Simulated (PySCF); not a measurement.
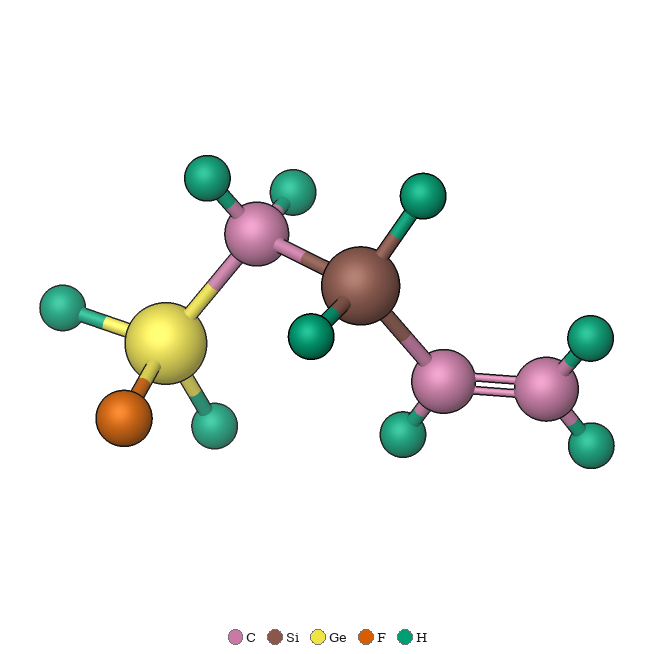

Computed geometry: GFN2-xTB optimisation. No frequency run is at hand to confirm it as a minimum. Method: PBE0/def2-SVPD, gas phase (PySCF 2.14.0). Excitations: vertical, linear response.

Give the LUMO energy (Kohn–Sham orbital) at this level.

Answer. −0.60 eV.

Estimate the mean static polarisability.

Answer. 92.7 bohr³.

What is the dipole moment?

Answer. 2.85 D.

What is the HOMO energy (Kohn–Sham orbital)?

Answer. −8.07 eV.

The geometry is semi-empirical. Around Ge, Si such bond lengths and angles can be off by a tenth of an ångström or more and by several degrees, and values that hang on the shape move with them.

The TDDFT PBE0/def2-SVPD run behind this (15 atoms in its input) took 44 s (wall time) on one thread (processor not recorded).
